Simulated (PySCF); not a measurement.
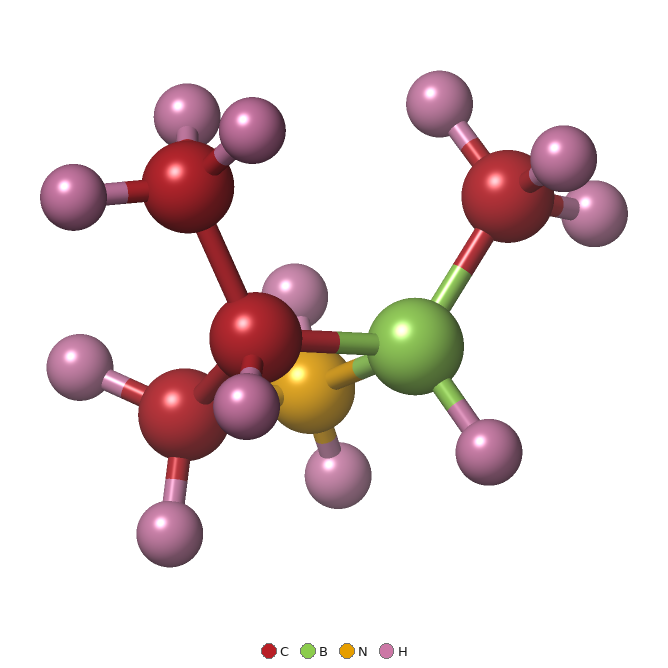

The computed structure is the end point of a GFN2-xTB optimisation. No frequency run is at hand to confirm it as a minimum. Level of theory: CAM-B3LYP/def2-SVPD, gas phase (PySCF 2.14.0). Excitations: vertical, linear response.

What is the HOMO–LUMO gap?

9.04 eV.

Estimate the lowest vertical singlet excitation.

6.29 eV.

What is the brightest of the 8 lowest singlets?

7.98 eV.

What is the dipole moment?

3.93 D.

The geometry is semi-empirical. Around B such bond lengths and angles can be off by a tenth of an ångström or more and by several degrees, and values that hang on the shape move with them.

The TDDFT CAM-B3LYP/def2-SVPD run behind this (18 atoms in its input) took 70 s on one thread of Arm Neoverse N1, with a peak memory of 0.98 GiB. The host was shared, so the time is rough.
